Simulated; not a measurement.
# Molecular dynamics of SnH5O4F (part 1 of 3)

- system: SnH5O4F
- method: RKS PBE0/def2-SVP

It belongs to a series of runs on one base structure; here: dynamics from the highest image of the converged band. Figures and captions count atoms from 1; the log counts them from 0 in places.

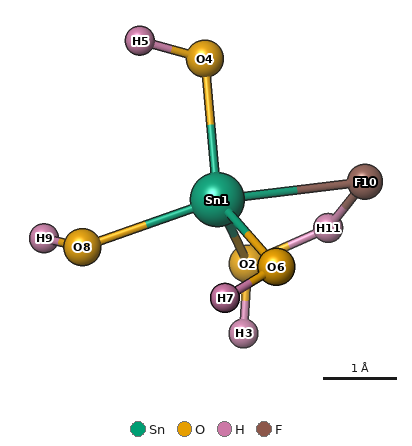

Figure 1. The input geometry (ball-and-stick view, seen at a tilt; atoms are numbered from 1 in the order of the input). Sticks mark near contacts. Bond lengths as drawn: F–H 1.11 Å, F–Sn 2.20 Å, H–O 0.96 to 1.25 Å and O–Sn 1.96 to 2.10 Å.

### Results in brief

| quantity | value |
| --- | --- |
| outcome | finished |
| mean temperature over the second half | 164 K |
| trajectory | 200 steps, 100 fs |
| ensemble | nve |
| temperature in the input | 300.0 K |
| time step | 0.5 fs |
| potential energy (last step) | −16799.3552 eV |
| mean-field energy (last step) | −16799.3552 eV |
| largest force (length of the vector) (last step) | 2.155 eV/Å |
| hardware | 4 threads of Arm Neoverse V2, 24 GiB of memory available, shared host |
| wall time | 7.2 min (CPU time 27 min) |
| peak memory | 0.31 GiB |

So short a trajectory is not equilibrated.

### The input
```yaml
crystal:
  periodic: [false, false, false]
  atoms:
    - { symbol: Sn, position_ang: [0.084289, 0.173335, 0.047316] }
    - { symbol: O, position_ang: [0.012292, 0.017413, 2.144649] }
    - { symbol: H, position_ang: [-0.866754, 0.077299, 2.539156] }
    - { symbol: O, position_ang: [1.862389, -0.297916, -0.631585] }
    - { symbol: H, position_ang: [1.773854, -1.072803, -1.202221] }
    - { symbol: O, position_ang: [-1.058141, 1.586176, -0.686147] }
    - { symbol: H, position_ang: [-1.794912, 1.161594, -1.146661] }
    - { symbol: O, position_ang: [-1.056861, -1.392072, -0.394048] }
    - { symbol: H, position_ang: [-0.813631, -2.17995, 0.1064] }
    - { symbol: F, position_ang: [1.095476, 1.745096, 1.213646] }
    - { symbol: H, position_ang: [0.6416, 1.089128, 1.989194] }
basis:
  gaussian: { orbitals: def2-SVP }
hamiltonian:
  xc: pbe0
md:
  timestep: 0.5
  n_steps: 200
  ensemble: nve
  temperature: 300.0
  initial_velocities: maxwell_boltzmann
  seed: 6531
```

Run as:
```bash
dft run input.yaml --threads 4 --pin off --max-ram 5120MiB --backend cpu --events-out ev --progress --plain --runs-dir out
```

### Output
```
Engine: dft, aarch64-unknown-linux-gnu
Functional definition: PBE0
  parameter a = 0.25
  parameter kappa = 0.804
  parameter beta = 0.06672455060314922
  exchange = (1 - a)*pbe_x(kappa = kappa, mu = beta*pi^2/3) + a*exact_x
  correlation = pbe_c(beta = beta)
1342 factors; integrals over basis functions are off by at most 2.2e-4 eV
mean field evaluation 1: about -16784.8628 eV, gradient 9.1e1 eV
mean field evaluation 2: about -16763.8724 eV, gradient 1.4e2 eV
mean field evaluation 4: about -16799.3623 eV, gradient 6.3e0 eV
mean field evaluation 8: about -16799.4871 eV, gradient 1.2e-1 eV
mean field evaluation 16: about -16799.4871 eV, gradient 2.7e-5 eV
mean field -16799.48714711 eV, -617.3697655549 hartree, gradient 2.7e-5 eV, S^2 0.000000; 0 other end points of the search recorded, 0 dependent functions left out
the calculation of the forces begins
reference -16799.48717690 eV, -617.3697666498 hartree; 34, 34 occupied and 87, 87 virtual orbitals, 1342 factors
md step     0: t =     0.00 fs  T =   300.0 K  F+E_penalty+E_count = -16799.48714711 eV  E_kin = 0.349002 eV  conserved = -16799.13814511 eV  (28 SCF iters)
these checks for a lower state are left out or cut short: starts, cluster_reference, orbital_swaps, neighbouring_geometries, increment
1342 factors; integrals over basis functions are off by at most 2.2e-4 eV
mean field -16799.47779108 eV, -617.3694217271 hartree, gradient 2.0e-5 eV, S^2 0.000000; 0 other end points of the search recorded, 0 dependent functions left out
the calculation of the forces begins
reference -16799.47782093 eV, -617.3694228240 hartree; 34, 34 occupied and 87, 87 virtual orbitals, 1342 factors
md step     1: t =     0.50 fs  T =   292.2 K  F+E_penalty+E_count = -16799.47779108 eV  E_kin = 0.339915 eV  conserved = -16799.13787594 eV  (32 SCF iters)
[... from here on the SCF iterations and repeated set-up lines of each step are left out, up to the last step ...]
md step     2: t =     1.00 fs  T =   272.0 K  F+E_penalty+E_count = -16799.45361049 eV  E_kin = 0.316428 eV  conserved = -16799.13718274 eV  (32 SCF iters)
md step     3: t =     1.50 fs  T =   248.4 K  F+E_penalty+E_count = -16799.42536098 eV  E_kin = 0.288946 eV  conserved = -16799.13641479 eV  (32 SCF iters)
md step     4: t =     2.00 fs  T =   231.2 K  F+E_penalty+E_count = -16799.40492407 eV  E_kin = 0.268956 eV  conserved = -16799.13596835 eV  (32 SCF iters)
md step     5: t =     2.50 fs  T =   226.2 K  F+E_penalty+E_count = -16799.39922628 eV  E_kin = 0.263168 eV  conserved = -16799.13605831 eV  (32 SCF iters)
md step     6: t =     3.00 fs  T =   232.4 K  F+E_penalty+E_count = -16799.40694256 eV  E_kin = 0.270350 eV  conserved = -16799.13659220 eV  (32 SCF iters)
md step     7: t =     3.50 fs  T =   242.9 K  F+E_penalty+E_count = -16799.41984799 eV  E_kin = 0.282590 eV  conserved = -16799.13725767 eV  (32 SCF iters)
md step     8: t =     4.00 fs  T =   249.2 K  F+E_penalty+E_count = -16799.42758289 eV  E_kin = 0.289862 eV  conserved = -16799.13772125 eV  (33 SCF iters)
md step     9: t =     4.50 fs  T =   245.1 K  F+E_penalty+E_count = -16799.42288146 eV  E_kin = 0.285110 eV  conserved = -16799.13777129 eV  (33 SCF iters)
md step    10: t =     5.00 fs  T =   230.0 K  F+E_penalty+E_count = -16799.40496233 eV  E_kin = 0.267588 eV  conserved = -16799.13737407 eV  (32 SCF iters)
md step    11: t =     5.50 fs  T =   209.2 K  F+E_penalty+E_count = -16799.38005164 eV  E_kin = 0.243359 eV  conserved = -16799.13669311 eV  (32 SCF iters)
md step    12: t =     6.00 fs  T =   191.4 K  F+E_penalty+E_count = -16799.35873716 eV  E_kin = 0.222677 eV  conserved = -16799.13605989 eV  (33 SCF iters)
md step    13: t =     6.50 fs  T =   184.8 K  F+E_penalty+E_count = -16799.35077510 eV  E_kin = 0.214945 eV  conserved = -16799.13583059 eV  (32 SCF iters)
md step    14: t =     7.00 fs  T =   192.1 K  F+E_penalty+E_count = -16799.35965067 eV  E_kin = 0.223486 eV  conserved = -16799.13616457 eV  (32 SCF iters)
md step    15: t =     7.50 fs  T =   209.1 K  F+E_penalty+E_count = -16799.38019519 eV  E_kin = 0.243295 eV  conserved = -16799.13689996 eV  (33 SCF iters)
md step    16: t =     8.00 fs  T =   226.4 K  F+E_penalty+E_count = -16799.40106598 eV  E_kin = 0.263417 eV  conserved = -16799.13764938 eV  (32 SCF iters)
md step    17: t =     8.50 fs  T =   234.4 K  F+E_penalty+E_count = -16799.41067620 eV  E_kin = 0.272645 eV  conserved = -16799.13803139 eV  (28 SCF iters)
md step    18: t =     9.00 fs  T =   228.0 K  F+E_penalty+E_count = -16799.40310124 eV  E_kin = 0.265238 eV  conserved = -16799.13786286 eV  (34 SCF iters)
md step    19: t =     9.50 fs  T =   209.5 K  F+E_penalty+E_count = -16799.38095157 eV  E_kin = 0.243719 eV  conserved = -16799.13723249 eV  (33 SCF iters)
md step    20: t =    10.00 fs  T =   187.0 K  F+E_penalty+E_count = -16799.35398508 eV  E_kin = 0.217521 eV  conserved = -16799.13646375 eV  (33 SCF iters)
md step    21: t =    10.50 fs  T =   170.3 K  F+E_penalty+E_count = -16799.33407306 eV  E_kin = 0.198110 eV  conserved = -16799.13596313 eV  (33 SCF iters)
md step    22: t =    11.00 fs  T =   165.9 K  F+E_penalty+E_count = -16799.32895237 eV  E_kin = 0.192966 eV  conserved = -16799.13598684 eV  (35 SCF iters)
md step    23: t =    11.50 fs  T =   173.5 K  F+E_penalty+E_count = -16799.33830579 eV  E_kin = 0.201822 eV  conserved = -16799.13648337 eV  (34 SCF iters)
md step    24: t =    12.00 fs  T =   186.8 K  F+E_penalty+E_count = -16799.35449061 eV  E_kin = 0.217336 eV  conserved = -16799.13715446 eV  (33 SCF iters)
md step    25: t =    12.50 fs  T =   197.2 K  F+E_penalty+E_count = -16799.36706652 eV  E_kin = 0.229409 eV  conserved = -16799.13765743 eV  (33 SCF iters)
md step    26: t =    13.00 fs  T =   198.0 K  F+E_penalty+E_count = -16799.36815213 eV  E_kin = 0.230389 eV  conserved = -16799.13776355 eV  (32 SCF iters)
md step    27: t =    13.50 fs  T =   188.0 K  F+E_penalty+E_count = -16799.35609368 eV  E_kin = 0.218675 eV  conserved = -16799.13741865 eV  (32 SCF iters)
md step    28: t =    14.00 fs  T =   171.5 K  F+E_penalty+E_count = -16799.33632856 eV  E_kin = 0.199569 eV  conserved = -16799.13675991 eV  (32 SCF iters)
md step    29: t =    14.50 fs  T =   157.3 K  F+E_penalty+E_count = -16799.31913886 eV  E_kin = 0.183040 eV  conserved = -16799.13609888 eV  (32 SCF iters)
md step    30: t =    15.00 fs  T =   153.8 K  F+E_penalty+E_count = -16799.31474340 eV  E_kin = 0.178945 eV  conserved = -16799.13579853 eV  (32 SCF iters)
md step    31: t =    15.50 fs  T =   164.8 K  F+E_penalty+E_count = -16799.32772855 eV  E_kin = 0.191668 eV  conserved = -16799.13606007 eV  (32 SCF iters)
md step    32: t =    16.00 fs  T =   186.8 K  F+E_penalty+E_count = -16799.35403351 eV  E_kin = 0.217261 eV  conserved = -16799.13677218 eV  (32 SCF iters)
md step    33: t =    16.50 fs  T =   210.7 K  F+E_penalty+E_count = -16799.38267711 eV  E_kin = 0.245107 eV  conserved = -16799.13757043 eV  (32 SCF iters)
md step    34: t =    17.00 fs  T =   226.3 K  F+E_penalty+E_count = -16799.40133917 eV  E_kin = 0.263282 eV  conserved = -16799.13805740 eV  (32 SCF iters)
md step    35: t =    17.50 fs  T =   227.4 K  F+E_penalty+E_count = -16799.40250659 eV  E_kin = 0.264497 eV  conserved = -16799.13800952 eV  (28 SCF iters)
md step    36: t =    18.00 fs  T =   214.5 K  F+E_penalty+E_count = -16799.38697405 eV  E_kin = 0.249505 eV  conserved = -16799.13746923 eV  (32 SCF iters)
md step    37: t =    18.50 fs  T =   194.7 K  F+E_penalty+E_count = -16799.36318304 eV  E_kin = 0.226461 eV  conserved = -16799.13672234 eV  (32 SCF iters)
md step    38: t =    19.00 fs  T =   177.6 K  F+E_penalty+E_count = -16799.34276249 eV  E_kin = 0.206598 eV  conserved = -16799.13616456 eV  (32 SCF iters)
md step    39: t =    19.50 fs  T =   170.5 K  F+E_penalty+E_count = -16799.33442389 eV  E_kin = 0.198344 eV  conserved = -16799.13608032 eV  (33 SCF iters)
md step    40: t =    20.00 fs  T =   174.6 K  F+E_penalty+E_count = -16799.33959485 eV  E_kin = 0.203125 eV  conserved = -16799.13647008 eV  (33 SCF iters)
md step    41: t =    20.50 fs  T =   185.0 K  F+E_penalty+E_count = -16799.35234724 eV  E_kin = 0.215269 eV  conserved = -16799.13707796 eV  (33 SCF iters)
md step    42: t =    21.00 fs  T =   194.0 K  F+E_penalty+E_count = -16799.36325835 eV  E_kin = 0.225682 eV  conserved = -16799.13757640 eV  (33 SCF iters)
md step    43: t =    21.50 fs  T =   194.9 K  F+E_penalty+E_count = -16799.36451159 eV  E_kin = 0.226781 eV  conserved = -16799.13773012 eV  (33 SCF iters)
md step    44: t =    22.00 fs  T =   185.9 K  F+E_penalty+E_count = -16799.35367408 eV  E_kin = 0.216211 eV  conserved = -16799.13746261 eV  (32 SCF iters)
md step    45: t =    22.50 fs  T =   170.2 K  F+E_penalty+E_count = -16799.33493449 eV  E_kin = 0.198058 eV  conserved = -16799.13687666 eV  (32 SCF iters)
md step    46: t =    23.00 fs  T =   155.7 K  F+E_penalty+E_count = -16799.31741944 eV  E_kin = 0.181172 eV  conserved = -16799.13624701 eV  (33 SCF iters)
md step    47: t =    23.50 fs  T =   150.4 K  F+E_penalty+E_count = -16799.31083802 eV  E_kin = 0.174915 eV  conserved = -16799.13592297 eV  (33 SCF iters)
md step    48: t =    24.00 fs  T =   158.1 K  F+E_penalty+E_count = -16799.32010013 eV  E_kin = 0.183972 eV  conserved = -16799.13612787 eV  (33 SCF iters)
md step    49: t =    24.50 fs  T =   176.4 K  F+E_penalty+E_count = -16799.34196148 eV  E_kin = 0.205172 eV  conserved = -16799.13678945 eV  (32 SCF iters)
md step    50: t =    25.00 fs  T =   196.5 K  F+E_penalty+E_count = -16799.36615130 eV  E_kin = 0.228581 eV  conserved = -16799.13757012 eV  (32 SCF iters)
md step    51: t =    25.50 fs  T =   208.4 K  F+E_penalty+E_count = -16799.38054226 eV  E_kin = 0.242470 eV  conserved = -16799.13807207 eV  (32 SCF iters)
md step    52: t =    26.00 fs  T =   205.7 K  F+E_penalty+E_count = -16799.37729457 eV  E_kin = 0.239243 eV  conserved = -16799.13805126 eV  (33 SCF iters)
md step    53: t =    26.50 fs  T =   188.4 K  F+E_penalty+E_count = -16799.35668858 eV  E_kin = 0.219171 eV  conserved = -16799.13751779 eV  (30 SCF iters)
md step    54: t =    27.00 fs  T =   163.5 K  F+E_penalty+E_count = -16799.32698458 eV  E_kin = 0.190259 eV  conserved = -16799.13672544 eV  (33 SCF iters)
md step    55: t =    27.50 fs  T =   141.3 K  F+E_penalty+E_count = -16799.30044735 eV  E_kin = 0.164382 eV  conserved = -16799.13606553 eV  (34 SCF iters)
md step    56: t =    28.00 fs  T =   130.2 K  F+E_penalty+E_count = -16799.28727886 eV  E_kin = 0.151410 eV  conserved = -16799.13586889 eV  (34 SCF iters)
md step    57: t =    28.50 fs  T =   132.7 K  F+E_penalty+E_count = -16799.29055291 eV  E_kin = 0.154346 eV  conserved = -16799.13620650 eV  (34 SCF iters)
md step    58: t =    29.00 fs  T =   144.6 K  F+E_penalty+E_count = -16799.30509073 eV  E_kin = 0.168230 eV  conserved = -16799.13686087 eV  (33 SCF iters)
md step    59: t =    29.50 fs  T =   157.5 K  F+E_penalty+E_count = -16799.32074731 eV  E_kin = 0.183267 eV  conserved = -16799.13748074 eV  (33 SCF iters)
md step    60: t =    30.00 fs  T =   163.4 K  F+E_penalty+E_count = -16799.32784365 eV  E_kin = 0.190073 eV  conserved = -16799.13777059 eV  (33 SCF iters)
md step    61: t =    30.50 fs  T =   158.4 K  F+E_penalty+E_count = -16799.32184609 eV  E_kin = 0.184249 eV  conserved = -16799.13759660 eV  (34 SCF iters)
md step    62: t =    31.00 fs  T =   144.8 K  F+E_penalty+E_count = -16799.30550000 eV  E_kin = 0.168472 eV  conserved = -16799.13702774 eV  (33 SCF iters)
md step    63: t =    31.50 fs  T =   130.1 K  F+E_penalty+E_count = -16799.28769029 eV  E_kin = 0.151355 eV  conserved = -16799.13633570 eV  (34 SCF iters)
md step    64: t =    32.00 fs  T =   123.1 K  F+E_penalty+E_count = -16799.27913829 eV  E_kin = 0.143237 eV  conserved = -16799.13590172 eV  (34 SCF iters)
md step    65: t =    32.50 fs  T =   129.4 K  F+E_penalty+E_count = -16799.28652260 eV  E_kin = 0.150514 eV  conserved = -16799.13600887 eV  (34 SCF iters)
md step    66: t =    33.00 fs  T =   147.5 K  F+E_penalty+E_count = -16799.30820934 eV  E_kin = 0.171564 eV  conserved = -16799.13664509 eV  (33 SCF iters)
md step    67: t =    33.50 fs  T =   169.3 K  F+E_penalty+E_count = -16799.33447479 eV  E_kin = 0.196978 eV  conserved = -16799.13749684 eV  (34 SCF iters)
md step    68: t =    34.00 fs  T =   184.1 K  F+E_penalty+E_count = -16799.35229936 eV  E_kin = 0.214158 eV  conserved = -16799.13814182 eV  (34 SCF iters)
md step    69: t =    34.50 fs  T =   183.6 K  F+E_penalty+E_count = -16799.35188759 eV  E_kin = 0.213617 eV  conserved = -16799.13827090 eV  (33 SCF iters)
md step    70: t =    35.00 fs  T =   166.5 K  F+E_penalty+E_count = -16799.33150147 eV  E_kin = 0.193691 eV  conserved = -16799.13781064 eV  (33 SCF iters)
md step    71: t =    35.50 fs  T =   138.9 K  F+E_penalty+E_count = -16799.29858643 eV  E_kin = 0.161638 eV  conserved = -16799.13694803 eV  (30 SCF iters)
md step    72: t =    36.00 fs  T =   112.3 K  F+E_penalty+E_count = -16799.26676002 eV  E_kin = 0.130684 eV  conserved = -16799.13607572 eV  (34 SCF iters)
md step    73: t =    36.50 fs  T =    98.0 K  F+E_penalty+E_count = -16799.24964844 eV  E_kin = 0.114023 eV  conserved = -16799.13562500 eV  (34 SCF iters)
md step    74: t =    37.00 fs  T =   101.8 K  F+E_penalty+E_count = -16799.25426326 eV  E_kin = 0.118440 eV  conserved = -16799.13582326 eV  (33 SCF iters)
md step    75: t =    37.50 fs  T =   121.2 K  F+E_penalty+E_count = -16799.27756327 eV  E_kin = 0.141012 eV  conserved = -16799.13655108 eV  (33 SCF iters)
md step    76: t =    38.00 fs  T =   146.9 K  F+E_penalty+E_count = -16799.30827514 eV  E_kin = 0.170846 eV  conserved = -16799.13742905 eV  (34 SCF iters)
md step    77: t =    38.50 fs  T =   167.3 K  F+E_penalty+E_count = -16799.33272040 eV  E_kin = 0.194681 eV  conserved = -16799.13803938 eV  (33 SCF iters)
md step    78: t =    39.00 fs  T =   174.7 K  F+E_penalty+E_count = -16799.34131216 eV  E_kin = 0.203194 eV  conserved = -16799.13811862 eV  (34 SCF iters)
md step    79: t =    39.50 fs  T =   167.6 K  F+E_penalty+E_count = -16799.33268620 eV  E_kin = 0.195029 eV  conserved = -16799.13765718 eV  (34 SCF iters)
md step    80: t =    40.00 fs  T =   152.1 K  F+E_penalty+E_count = -16799.31383838 eV  E_kin = 0.176930 eV  conserved = -16799.13690833 eV  (34 SCF iters)
md step    81: t =    40.50 fs  T =   137.4 K  F+E_penalty+E_count = -16799.29616944 eV  E_kin = 0.159887 eV  conserved = -16799.13628251 eV  (33 SCF iters)
md step    82: t =    41.00 fs  T =   131.6 K  F+E_penalty+E_count = -16799.28918487 eV  E_kin = 0.153062 eV  conserved = -16799.13612247 eV  (33 SCF iters)
md step    83: t =    41.50 fs  T =   136.5 K  F+E_penalty+E_count = -16799.29529244 eV  E_kin = 0.158806 eV  conserved = -16799.13648679 eV  (33 SCF iters)
md step    84: t =    42.00 fs  T =   147.7 K  F+E_penalty+E_count = -16799.30890517 eV  E_kin = 0.171784 eV  conserved = -16799.13712112 eV  (33 SCF iters)
md step    85: t =    42.50 fs  T =   157.0 K  F+E_penalty+E_count = -16799.32028017 eV  E_kin = 0.182641 eV  conserved = -16799.13763872 eV  (33 SCF iters)
```
